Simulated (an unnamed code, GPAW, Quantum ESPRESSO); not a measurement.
# Photoemission of NH2 on a SiC sheet in every 8 sites, part 2 of 9

What would XPS and angle-resolved spectra of NH2 on a SiC sheet in every 8 sites look like?

unnamed code, Quantum ESPRESSO 7.5 and GPAW 26.7.0; DFT, PBE, plane-wave PAW, default files, scalar-relativistic (the session's first sound run).

So far: The structure; The plain sheet.

## (3) Relaxation

System of this step: Si4H2C4N. The cell holds 11 atoms: 2 H, 1 N, 4 C and 4 Si. Its edges and angles: a = 6.190 Å, b = 6.190 Å, c = 16.402 Å, α = 90.0°, β = 90.0°, γ = 120.0°. It derives from SiC. How the cell was made: modified sheet; group set above the sheet; group: NH2. Vacuum lies along c.

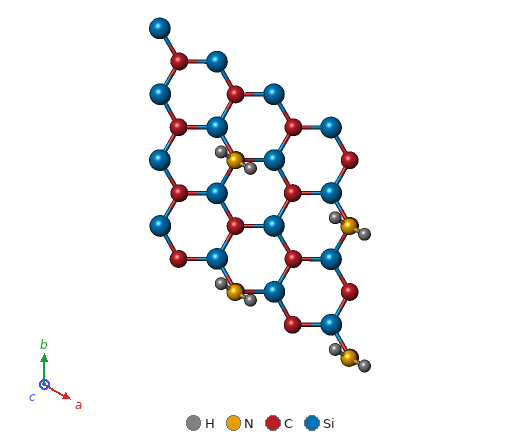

The cell of this step (hydrogen grey, nitrogen orange, carbon red, silicon blue). 2×2×1 cells are drawn.

The cut or typed positions aren't at rest, and spectra shift with geometry, so the relaxation comes first. A dipole correction cancels the field between unlike faces.

input.yaml

```yaml
crystal:
  lattice:
    - [6.19, 0.0, 0.0]
    - [-3.095, 5.3606972494, 0.0]
    - [0.0, 0.0, 16.401731504]
  atoms:
    - { symbol: H, position: [0.705128638, 0.167249919, 0.573215791], spin: 0.3 }
    - { symbol: H, position: [0.962175314, 0.170047823, 0.572757673], spin: 0.3 }
    - { symbol: "N", position: [0.827037156, 0.161823852, 0.539188533], spin: 0.3 }
    - { symbol: C, position: [0.835206059, 0.170538485, 0.446581614], spin: 0.3 }
    - { symbol: C, position: [0.338222779, 0.67028295, 0.430764348] }
    - { symbol: Si, position: [0.167750607, 0.836169866, 0.430355875] }
    - { symbol: Si, position: [0.670345543, 0.337522484, 0.429384467], spin: 0.3 }
    - { symbol: C, position: [0.831468937, 0.666894164, 0.429376669] }
    - { symbol: C, position: [0.331812794, 0.167728798, 0.42858868] }
    - { symbol: Si, position: [0.668252599, 0.833833467, 0.428137206], spin: 0.3 }
    - { symbol: Si, position: [0.171704082, 0.338304211, 0.426784209], spin: 0.3 }
magnetization:
  spin_polarized: true
kpoints:
  mp_grid: { grid: [6, 6, 1] }
scf:
  occupations: { method: fermi_dirac, width: 0.03 }
  n_extra_bands: 10
hamiltonian:
  xc: pbe
  pseudopotentials: { kind: paw }
output:
  forces: true
  write_potential: true
  volumetric_format: []
efield:
  axis: 3
  dipole_correction: true
relax:
  f_tol: 0.03
  max_steps: 45
```

Started as:

```
$ dft run input.yaml --threads 8 --pin off --max-ram 22528MiB --backend cpu --events-out ev --progress --plain --runs-dir out
```

Numbers of over 12 decimals in the logs are rounded to 6 here.

The log of the run:

```text
Warning: the band count 30 (scf.n_extra_bands) hosts the net moment |M| = 2.1000 μB (N_el = 39) but caps the reachable moment at 2·n_bands − N_el = 21.0000 μB, below the 32 bands that the automatic rule leaves for it — a moment growing past the seed, or the majority channel's smearing tail, pins there with fewer empty majority states than that count leaves; raise or omit scf.n_extra_bands unless the cap is intended
[...]
Crystal: 11 atoms, lattice volume = 544.254 Å³
Basis set: ecut = 420 eV, 10717 PW (Γ), exchange–correlation on 90×90×240 points (8 copies of the dense FFT grid, shifted against one another)
Bands: 30, of which v1, the nominal top of the filled ones, is band 20 counted from 1 (19 counted from 0)
Symmetry: 1 space group operations
k-points: 20 of 36 (time reversal used)
[...]
Starting moments: Σ|m| = 2.1 μB on 7 of 11 sites
[...]
SCF iter   1: F=—  HF=-3969.693283 eV  |F-HF|=—  |Δ(HF+E_count)|=         —  Δρ=3.97e-2 (↑3.49e-2 ↓3.97e-2)  dr2=3.98e1  dr2_m=1.99e-1  M=0.828 μB ∫|m|=0.867 μB  β_m=0.30  ethr=3.10e-3  p=0.000 e·Å  D=4.72e-8 V/Å  ΔV_dip=-0.00 eV  dr2_dipole=4.72e-3  V_vac-E_F(+/−)=5.42/5.42 eV  ⟨swp⟩=13.9  Hψ=8645  notcnv=0
efield: sawtooth ramp at fractional position 0.9500 (placed from the atoms, in the widest stretch of the axis that holds none; the zero of the levels goes with the place), width 0.1000; the density the first Hamiltonian is built on has a dipole p = 0.000 e·Å; the dipole correction subtracts the counter field D = 4.72e-8 V/Å, which shifts the + side's vacuum level by -0.00 eV against the − side's; the planar-averaged density in the ramp window peaks in size at 1.3e-6 e/Å³
[...]
spin=Collinear: LDOS preconditioning applied to the charge; magnetization (m = ρ↑ − ρ↓) channel mixes plain (no charge-response kernel on spin).
SCF iter   2: F=—  HF=-3960.881695 eV  |F-HF|=—  |Δ(HF+E_count)|=    8.81e0  Δρ=2.12e-2 (↑1.69e-2 ↓2.12e-2)  dr2=1.04e1  dr2_m=1.07e-1  M=0.790 μB ∫|m|=0.833 μB  β_m=0.30  ethr=3.10e-3  p=0.094 e·Å  D=3.14e-2 V/Å  ΔV_dip=-0.51 eV  dr2_dipole=9.46e-3  V_vac-E_F(+/−)=4.33/4.84 eV  ⟨swp⟩=4.4  Hψ=3286  notcnv=0  defer=174  κ⁻¹=1.0e0(r=1)
[...]
SCF iter  13: F=—  HF=-3958.110905 eV  |F-HF|=—  |Δ(HF+E_count)|=   5.87e-4  Δρ=2.42e-4 (↑2.42e-4 ↓2.39e-4)  dr2=2.98e-6  dr2_m=2.89e-4  M=0.881 μB ∫|m|=1.017 μB  β_m=1.20  ethr=1.03e-8  p=0.195 e·Å  D=6.47e-2 V/Å  ΔV_dip=-1.06 eV  dr2_dipole=1.01e-7  V_vac-E_F(+/−)=2.22/3.29 eV  ⟨swp⟩=12.6  Hψ=9840  notcnv=0
[...]
spin-set hold released at iteration 13 (site moments contracting): the magnetisation degrees of freedom join the quasi-Newton model from the next iteration; the mixer history was flushed
SCF iter  14: F=—  HF=-3958.111944 eV  |F-HF|=—  |Δ(HF+E_count)|=   1.04e-3  Δρ=7.98e-5 (↑7.98e-5 ↓7.83e-5)  dr2=1.81e-5  dr2_m=2.95e-5  M=0.886 μB ∫|m|=1.045 μB  β_m=0.35  ethr=7.64e-9  p=0.195 e·Å  D=6.48e-2 V/Å  ΔV_dip=-1.06 eV  dr2_dipole=7.61e-7  V_vac-E_F(+/−)=2.21/3.27 eV  ⟨swp⟩=13.9  Hψ=11674  notcnv=0
density mixer auto → msr1: a metal under ldos (density of states about μ 0.45 of a free-electron gas's, 50 screened modes)
SCF iter  15: F=—  HF=-3958.111998 eV  |F-HF|=—  |Δ(HF+E_count)|=   5.46e-5  Δρ=5.16e-5 (↑5.16e-5 ↓5.01e-5)  dr2=9.72e-6  dr2_m=1.18e-5  M=0.887 μB ∫|m|=1.051 μB  β_m=0.67  ethr=7.64e-9  p=0.195 e·Å  D=6.49e-2 V/Å  ΔV_dip=-1.06 eV  dr2_dipole=2.82e-7  V_vac-E_F(+/−)=2.20/3.27 eV  ⟨swp⟩=12.5  Hψ=9610  notcnv=0
[...]
SCF iter  18: F=-3958.112017 eV  HF=-3958.112017 eV  |F-HF|=1.40e-8  |Δ(HF+E_count)|=   3.68e-7  Δρ=1.70e-6 (↑1.25e-6 ↓1.70e-6)  dr2=3.50e-8  dr2_m=7.75e-9  M=0.887 μB ∫|m|=1.056 μB  ethr=3.10e-10  p=0.196 e·Å  D=6.51e-2 V/Å  ΔV_dip=-1.07 eV  dr2_dipole=2.29e-9  V_vac-E_F(+/−)=2.20/3.27 eV  ⟨swp⟩=10.6  Hψ=8211  notcnv=0
SCF 1 converged in 18 iterations: F = -3958.112017 eV  dr2 = 3.50e-8
[...]
relax step   1: F+E_penalty+E_count = -3958.11201742 eV  Δ(F+E_penalty+E_count) = +0.000e0 eV  max|allowed force component| = 3.212e0 eV/Å  Δτ_max = 0.0000 Å  (18 SCF iters, dr2 threshold 2.25e-5 eV, accepted)
[...]
Starting moments: Σ|m| = 2.1 μB on 7 of 11 sites; this step starts from the density that it was given
[...]
iter 1 solved again at ethr=9.81e-4 eV; its pass at ethr=3.10e-3 eV (dr2=3.83e-1 eV) is discarded
SCF iter   1: F=—  HF=-3958.689059 eV  |F-HF|=—  |Δ(HF+E_count)|=         —  Δρ=6.25e-3 (↑5.12e-3 ↓6.25e-3)  dr2=4.13e-1  dr2_m=6.68e-3  M=0.878 μB ∫|m|=1.030 μB  β_m=1.20  ethr=9.81e-4  p=0.196 e·Å  D=6.51e-2 V/Å  ΔV_dip=-1.07 eV  dr2_dipole=1.49e-3  V_vac-E_F(+/−)=2.43/3.50 eV  ⟨swp⟩=1.0  Hψ=6854  notcnv=0  defer=100
efield: sawtooth ramp at fractional position 0.9500 (handed on by an earlier solve), width 0.1000; the density the first Hamiltonian is built on has a dipole p = 0.196 e·Å; the dipole correction subtracts the counter field D = 6.51e-2 V/Å, which shifts the + side's vacuum level by -1.07 eV against the − side's; the planar-averaged density in the ramp window peaks in size at 3.8e-6 e/Å³
[...]
spin=Collinear: Resta preconditioning applied to the charge; magnetization (m = ρ↑ − ρ↓) channel mixes plain (no charge-response kernel on spin).
SCF iter   2: F=—  HF=-3958.630998 eV  |F-HF|=—  |Δ(HF+E_count)|=   5.81e-2  Δρ=3.42e-3 (↑3.35e-3 ↓3.42e-3)  dr2=1.22e-1  dr2_m=1.45e-4  M=0.886 μB ∫|m|=1.005 μB  β_m=1.20  ethr=9.81e-4  p=0.208 e·Å  D=6.92e-2 V/Å  ΔV_dip=-1.14 eV  dr2_dipole=2.32e-4  V_vac-E_F(+/−)=2.44/3.58 eV  ⟨swp⟩=2.0  Hψ=1958  notcnv=0  defer=100  κ⁻¹=1.0e0(r=1)
density mixer auto → broyden: gapped, with many states about μ (density of states about μ 0.40 of a free-electron gas's, 50 screened modes)
SCF iter   3: F=—  HF=-3958.609676 eV  |F-HF|=—  |Δ(HF+E_count)|=   2.13e-2  Δρ=1.68e-3 (↑1.68e-3 ↓1.67e-3)  dr2=2.47e-2  dr2_m=2.27e-5  M=0.889 μB ∫|m|=1.000 μB  β_m=1.20  ethr=3.13e-4  p=0.197 e·Å  D=6.55e-2 V/Å  ΔV_dip=-1.07 eV  dr2_dipole=2.14e-5  V_vac-E_F(+/−)=2.50/3.58 eV  ⟨swp⟩=2.5  Hψ=1972  notcnv=0  defer=135  κ⁻¹=1.3e-1(r=2)
[...]
SCF iter   7: F=-3958.609353 eV  HF=-3958.609351 eV  |F-HF|=1.60e-6  |Δ(HF+E_count)|=   1.06e-5  Δρ=1.94e-5 (↑1.94e-5 ↓1.87e-5)  dr2=5.53e-6  dr2_m=4.52e-8  M=0.890 μB ∫|m|=1.003 μB  ethr=5.63e-8  p=0.201 e·Å  D=6.69e-2 V/Å  ΔV_dip=-1.10 eV  dr2_dipole=6.69e-8  V_vac-E_F(+/−)=2.46/3.56 eV  ⟨swp⟩=9.4  Hψ=8937  notcnv=0
SCF 2 converged in 7 iterations: F = -3958.609353 eV  dr2 = 5.53e-6
[...]
relax step   2: F+E_penalty+E_count = -3958.60935298 eV  Δ(F+E_penalty+E_count) = -4.973e-1 eV  max|allowed force component| = 1.340e0 eV/Å  Δτ_max = 0.1343 Å  (7 SCF iters, dr2 threshold 1.00e-4 eV, accepted)
[...]
SCF iter   8: F=-3958.805561 eV  HF=-3958.805561 eV  |F-HF|=2.86e-7  |Δ(HF+E_count)|=   1.22e-6  Δρ=4.05e-6 (↑4.05e-6 ↓3.15e-6)  dr2=1.39e-7  dr2_m=4.24e-8  M=0.928 μB ∫|m|=0.968 μB  ethr=3.14e-9  p=0.184 e·Å  D=6.11e-2 V/Å  ΔV_dip=-1.00 eV  dr2_dipole=3.58e-10  V_vac-E_F(+/−)=2.87/3.88 eV  ⟨swp⟩=8.4  Hψ=8450  notcnv=0
SCF 3 converged in 8 iterations: F = -3958.805561 eV  dr2 = 1.39e-7
[...]
relax step   3: F+E_penalty+E_count = -3958.80556140 eV  Δ(F+E_penalty+E_count) = -1.962e-1 eV  max|allowed force component| = 7.788e-1 eV/Å  Δτ_max = 0.1543 Å  (8 SCF iters, dr2 threshold 1.00e-4 eV, accepted)
[... from here on, the SCF cycles and remarks between the steps are left out ...]
relax step   4: F+E_penalty+E_count = -3958.84105902 eV  Δ(F+E_penalty+E_count) = -3.550e-2 eV  max|allowed force component| = 6.528e-1 eV/Å  Δτ_max = 0.2000 Å  (8 SCF iters, dr2 threshold 1.00e-4 eV, accepted)
relax step   5: F+E_penalty+E_count = -3958.92143325 eV  Δ(F+E_penalty+E_count) = -8.037e-2 eV  max|allowed force component| = 2.849e-1 eV/Å  Δτ_max = 0.1937 Å  (8 SCF iters, dr2 threshold 1.00e-4 eV, accepted)
relax step   6: F+E_penalty+E_count = -3958.93331100 eV  Δ(F+E_penalty+E_count) = -1.188e-2 eV  max|allowed force component| = 1.553e-1 eV/Å  Δτ_max = 0.2000 Å  (8 SCF iters, dr2 threshold 1.55e-5 eV, accepted)
relax step   7: F+E_penalty+E_count = -3958.94477013 eV  Δ(F+E_penalty+E_count) = -1.146e-2 eV  max|allowed force component| = 1.161e-1 eV/Å  Δτ_max = 0.1783 Å  (8 SCF iters, dr2 threshold 4.59e-6 eV, accepted)
relax step   8: F+E_penalty+E_count = -3958.93369585 eV  Δ(F+E_penalty+E_count) = +1.107e-2 eV  max|allowed force component| = 9.004e-1 eV/Å  Δτ_max = 0.1967 Å  (9 SCF iters, dr2 threshold 4.00e-6 eV, rejected (line search))
relax step   9: F+E_penalty+E_count = -3958.95254522 eV  Δ(F+E_penalty+E_count) = -7.775e-3 eV  max|allowed force component| = 5.536e-2 eV/Å  Δτ_max = 0.0984 Å  (10 SCF iters, accepted)
relax step  10: F+E_penalty+E_count = -3958.95800982 eV  Δ(F+E_penalty+E_count) = -5.465e-3 eV  max|allowed force component| = 2.292e-1 eV/Å  Δτ_max = 0.0979 Å  (10 SCF iters, accepted)
relax step  11: F+E_penalty+E_count = -3958.96880178 eV  Δ(F+E_penalty+E_count) = -1.079e-2 eV  max|allowed force component| = 1.180e-1 eV/Å  Δτ_max = 0.1500 Å  (8 SCF iters, dr2 threshold 1.19e-5 eV, accepted)
relax step  12: F+E_penalty+E_count = -3958.97179637 eV  Δ(F+E_penalty+E_count) = -2.995e-3 eV  max|allowed force component| = 2.803e-1 eV/Å  Δτ_max = 0.2000 Å  (9 SCF iters, dr2 threshold 3.69e-6 eV, accepted)
relax step  13: F+E_penalty+E_count = -3958.97894914 eV  Δ(F+E_penalty+E_count) = -7.153e-3 eV  max|allowed force component| = 2.254e-2 eV/Å  Δτ_max = 0.0924 Å  (8 SCF iters, dr2 threshold 2.08e-5 eV, accepted)
relax step  14: F+E_penalty+E_count = -3958.97894917 eV  Δ(F+E_penalty+E_count) = -3.174e-8 eV  max|allowed force component| = 2.251e-2 eV/Å  Δτ_max = 0.0000 Å  (4 SCF iters, accepted)
relax step  15: F+E_penalty+E_count = -3958.97900090 eV  Δ(F+E_penalty+E_count) = -5.172e-5 eV  max|allowed force component| = 1.460e-1 eV/Å  Δτ_max = 0.0577 Å  (10 SCF iters, accepted)
relax step  16: F+E_penalty+E_count = -3958.97962804 eV  Δ(F+E_penalty+E_count) = -6.271e-4 eV  max|allowed force component| = 7.855e-3 eV/Å  Δτ_max = 0.0086 Å  (6 SCF iters, dr2 threshold 2.13e-5 eV, accepted)
[...]
SCF iter   4: F=-3958.979628 eV  HF=-3958.979628 eV  |F-HF|=1.08e-10  |Δ(HF+E_count)|=   6.43e-9  Δρ=1.88e-7 (↑1.88e-7 ↓1.67e-7)  dr2=8.16e-10  dr2_m=5.10e-11  M=0.905 μB ∫|m|=0.950 μB  ethr=2.03e-11  p=0.106 e·Å  D=3.53e-2 V/Å  ΔV_dip=-0.58 eV  dr2_dipole=3.00e-12  V_vac-E_F(+/−)=3.33/3.91 eV  ⟨swp⟩=6.1  Hψ=6679  notcnv=0
SCF 17 converged in 4 iterations: F = -3958.979628 eV  dr2 = 8.16e-10
relax step  17: F+E_penalty+E_count = -3958.97962812 eV  Δ(F+E_penalty+E_count) = -7.802e-8 eV  max|allowed force component| = 8.010e-3 eV/Å  Δτ_max = 0.0000 Å  (4 SCF iters, accepted)
NSCF: frozen V_eff on 20 k-points
the band table was solved once a step of the walk had ended and its energy, with any forces and stress, was formed, with the checks that follow a solve (9259 applications of the Hamiltonian). They found nothing against the state; the energy, forces and stress were not computed again (output.eigenvalues in the input reference)
WARN: The output density's exchange-correlation potential varies sharply where the density is thin. Do not read a vacuum level from v_tot or v_xc, or from such a field of the output density. On a cell that repeats whose density bears no net charge and no dipole along the vacuum's axis use v_es (v_loc + v_h of the components); under efield.dipole_correction with no amplitude use v_es + v_field, which holds any externa [...]
SCF converged after 4 iterations
Magnetization: 0.9051 μB (19.9525 up, 19.0475 down)
Absolute magnetization: 0.9518 μB (∫|ρ↑−ρ↓|, with the PAW one-centre terms)
[...]
Per-site moments (μB) at R_I (Å): [(-0.000140487, 0.422477), (-0.000150492, 0.422472), (0.020521, 0.422472), (0.010001, 0.620156), (-0.00145411, 0.737941), (0.020848, 0.736076), (0.031019, 0.742153), (0.000656355, 0.736097), (0.00081282, 0.736076), (0.027746, 0.738744), (0.028188, 0.738936)]
Free energy (F): -3958.979628 eV
[...]
Internal energy: -3958.976595 eV  (E = F + TS)
E sigma→0 (E₀):  -3958.978112 eV
Entropy (-TS):   -0.003033 eV (-0.276 meV/atom)
Fermi energy:    -1.089837 eV
Dipole field:    D = 0.035292 V/Å  (p = 0.106150 e·Å, saw-weighted, corrected)
Work function:   Φ+ = 3.3311 eV   Φ− = 3.9099 eV
Levels:          The Fermi level and band energies are counted from a zero that moves with the ramp; work functions are not
[...]
--- Forces (eV/Å), atoms counted from 1 ---
  atom   1  H      0.00124744    -0.00109047     0.00197778
  atom   2  H      0.00044377    -0.00045937     0.00160897
  atom   3  N     -0.00028739    -0.00079435     0.00380514
  atom   4  C     -0.00028786    -0.00061039     0.00539306
  atom   5  C     -0.00041194    -0.00011043    -0.00020961
  atom   6  Si    -0.00055269     0.00031460    -0.00167359
  atom   7  Si    -0.00800985     0.00393158    -0.00354047
  atom   8  C      0.00001679     0.00047129     0.00006871
  atom   9  C     -0.00002993    -0.00027039    -0.00194670
  atom  10  Si     0.00183302    -0.00179149    -0.00349237
  atom  11  Si     0.00604054     0.00040085    -0.00201429
  max |Σ_I F_I| component: 2.34e-5 eV/Å
--- Band table (eV; the first three rows and the last of 40) ---
  k-point 0 ↑: bands = [... 16 lower, -3.2563, -3.2132, -2.9290, -1.2844, -0.2479, -0.1765, 0.2061, 0.6538, ... 6 higher]
  k-point 1 ↑: bands = [... 16 lower, -3.5299, -3.2539, -3.0495, -1.3299, -0.1862, -0.0731, 0.5543, 0.9193, ... 6 higher]
  k-point 2 ↑: bands = [... 16 lower, -4.1888, -3.2818, -3.2231, -1.5579, 0.1858, 0.2740, 1.1886, 1.5907, ... 6 higher]
  k-point 19 ↓: bands = [... 16 lower, -4.5288, -3.6437, -3.1991, -1.0641, 0.8137, 1.0538, 1.5308, 2.0323, ... 6 higher]
--- Relaxed structure (17 steps of the walk, 16 accepted, 0 SCFs on fresh bases) ---
  F+E_penalty+E_count = -3958.97962812 eV   max|allowed force component| = 8.010e-3 eV/Å
  atoms:
    - { symbol: H, position: [0.664134, 0.074363, 0.578513] }
    - { symbol: H, position: [0.930345, 0.338570, 0.578477] }
    - { symbol: N, position: [0.843058, 0.159557, 0.556677] }
    - { symbol: C, position: [0.841228, 0.161241, 0.465022] }
    - { symbol: C, position: [0.342149, 0.660247, 0.424473] }
    - { symbol: Si, position: [0.175369, 0.827173, 0.423665] }
    - { symbol: Si, position: [0.677676, 0.324835, 0.418552] }
    - { symbol: C, position: [0.842529, 0.660278, 0.421948] }
    - { symbol: C, position: [0.342216, 0.160002, 0.421932] }
    - { symbol: Si, position: [0.677884, 0.829683, 0.423044] }
    - { symbol: Si, position: [0.172517, 0.324444, 0.422832] }
```

Elapsed: 3.5 min, on 8 threads of Arm Neoverse V1, shared host; peak memory 1.5 GiB.

Relaxation path:

```
step  energy less that of the first step (eV)  largest force component (eV/Å)
   1                                   0.0000                          3.2118
   2                                  -0.4973                          1.3400
   3                                  -0.6935                          0.7788
   4                                  -0.7290                          0.6528
   5                                  -0.8094                          0.2849
   6                                  -0.8213                          0.1553
   7                                  -0.8328                          0.1161
   8                                  -0.8217                          0.9004
   9                                  -0.8405                          0.0554
  10                                  -0.8460                          0.2292
  11                                  -0.8568                          0.1180
  12                                  -0.8598                          0.2803
  13                                  -0.8669                          0.0225
  14                                  -0.8669                          0.0225
  15                                  -0.8670                          0.1460
  16                                  -0.8676                          0.0079
  17                                  -0.8676                          0.0080
```

Relaxation step 8 was tried and not accepted.

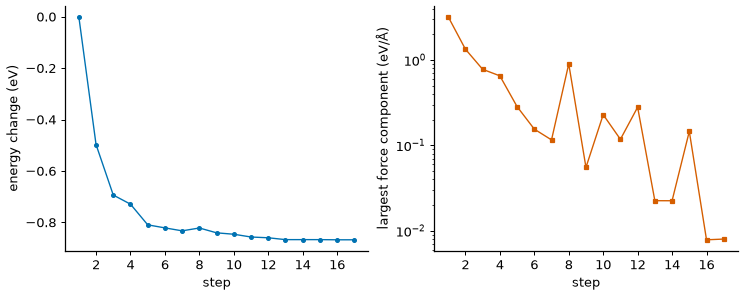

Energy and largest force along the relaxation.

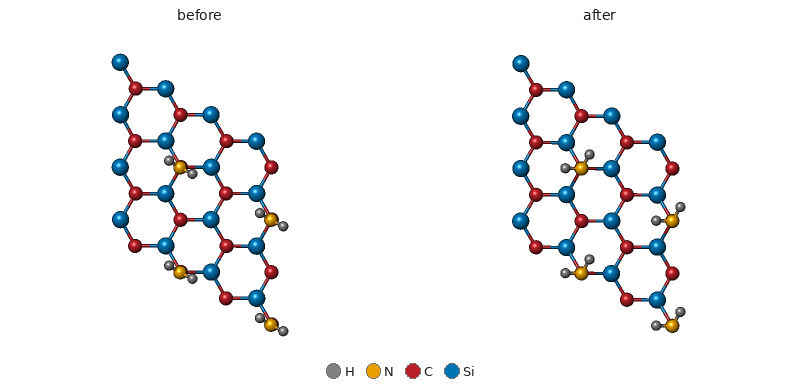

Before and after, at one scale.

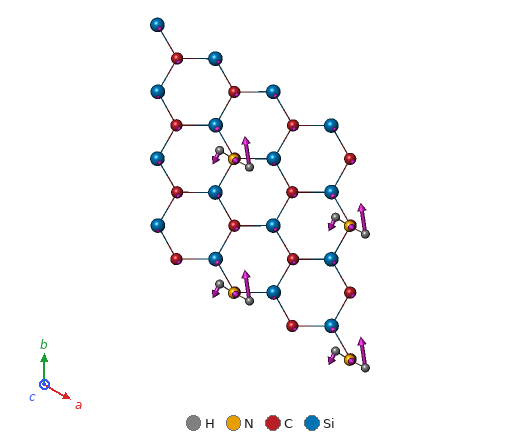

Displacements in the relaxation, exaggerated; the longest in the cell stands for 1.16 Å. 2×2×1 cells are drawn.

The atoms that moved most (Å):

```
atom      dx      dy      dz  length
  H2  -0.719   0.903   0.094   1.158
  H1   0.034  -0.498   0.087   0.507
  C4   0.066  -0.050   0.302   0.314
  N3   0.106  -0.012   0.287   0.306
 Si7   0.085  -0.068  -0.178   0.208
  C8   0.089  -0.035  -0.122   0.155
  C9   0.088  -0.041  -0.109   0.146
 Si6   0.075  -0.048  -0.110   0.141
```

Final coordinates:

```cif
data_structure
_symmetry_space_group_name_H-M 'P 1'
_symmetry_Int_Tables_number 1
_cell_length_a 6.1900
_cell_length_b 6.1900
_cell_length_c 16.4017
_cell_angle_alpha 90.000
_cell_angle_beta 90.000
_cell_angle_gamma 120.000
_cell_volume 544.25
loop_
_atom_site_label
_atom_site_type_symbol
_atom_site_fract_x
_atom_site_fract_y
_atom_site_fract_z
_atom_site_occupancy
H1 H 0.66413 0.07436 0.57851 1
H2 H 0.93035 0.33857 0.57848 1
N3 N 0.84306 0.15956 0.55668 1
C4 C 0.84123 0.16124 0.46502 1
C5 C 0.34215 0.66025 0.42447 1
Si6 Si 0.17537 0.82717 0.42367 1
Si7 Si 0.67768 0.32484 0.41855 1
C8 C 0.84253 0.66028 0.42195 1
C9 C 0.34222 0.16000 0.42193 1
Si10 Si 0.67788 0.82968 0.42304 1
Si11 Si 0.17252 0.32444 0.42283 1
```

This step gave:

```
free energy               : -3958.9796 eV
energy at zero smearing   : -3958.9781 eV
smearing term TS          : 0.003033 eV
Fermi energy              : -1.090 eV
magnetization             : 0.9051 μB
absolute magnetization    : 0.9518 μB
symmetry operations       : 1
work function, upper face : 3.331 eV
work function, lower face : 3.910 eV
```

The relaxation ends 79 meV an atom lower, with a largest force component of 0.0080 eV/Å.

(Part 2 of 9 ends here.)

[Logs are printed without paths, hosts, clocks, repeated set-up lines and the standing remarks that a program may print on its own settings, such as how far it seeks lower states.]

[Hosts, paths, dates, database ids (printed as entryN), source tags and the programs' standing remarks are cut or masked in the printed files.]

[Maps of the electrostatic potential energy from the unnamed code leave out the sawtooth potential of an applied field or a dipole correction, so their vacuum need not be flat; work functions include it.]
